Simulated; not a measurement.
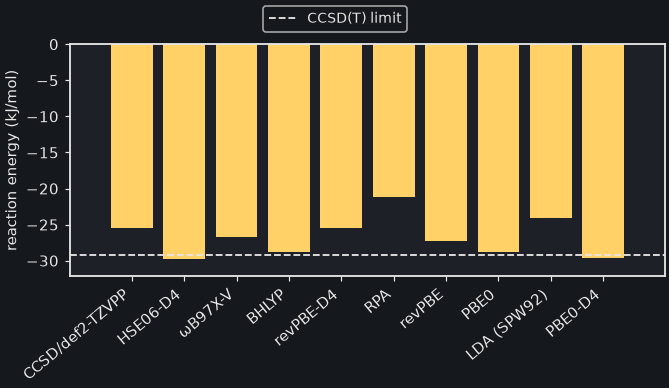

Electronic reaction energy of BNH₃TeF (NB(F)[TeH]) + CH₆Si (C[SiH3]) → CH₆SiTe (C[SiH2][TeH]) + BNH₃F (NBF) (SMILES in brackets) at several levels (functionals in def2-TZVPP unless a basis is named), isolated molecules at PBE0-D4 triple-zeta geometries, minima by their frequencies, no zero-point or thermal terms. The line is frozen-core CCSD(T) at the basis limit (MP2 extrapolated from triple and quadruple zeta, plus CCSD(T) less MP2 in a smaller set). RPA holds a correlation term that converges slowly with the basis, so part of the distance to the limit is basis error. No dispersion term is added to BHLYP, revPBE and PBE0. The distance of CCSD/def2-TZVPP to the limit includes basis error. Core potentials past Kr. The limit lies 4.4 kJ/mol from CCSD(T)/def2-TZVPP, so the line itself is uncertain by a part of that.

What do zero-point energy and temperature add?

Zero-point change 3.7 kJ/mol; at 298.15 K and 1 bar the CCSD(T) limit plus thermal terms gives an enthalpy of reaction of −25.2 and a free energy of −29.4 kJ/mol (harmonic PBE0-D4 modes, ideal gas).

Give the values.

| level | kJ/mol | less CCSD(T) limit |
| --- | --- | --- |
| CCSD/def2-TZVPP | −25.5 | 3.7 |
| HSE06-D4 | −29.8 | −0.6 |
| ωB97X-V | −26.7 | 2.5 |
| BHLYP | −28.8 | 0.4 |
| revPBE-D4 | −25.4 | 3.8 |
| RPA | −21.2 | 8.0 |
| revPBE | −27.3 | 1.9 |
| PBE0 | −28.8 | 0.4 |
| LDA (SPW92) | −24.1 | 5.1 |
| PBE0-D4 | −29.6 | −0.4 |
| CCSD(T) limit | −29.2 | 0.0 |

Note: outer-core shells are correlated without core-valence functions, which makes the correlated values less sure; spin-orbit coupling is left out, and with Te it can shift these values.
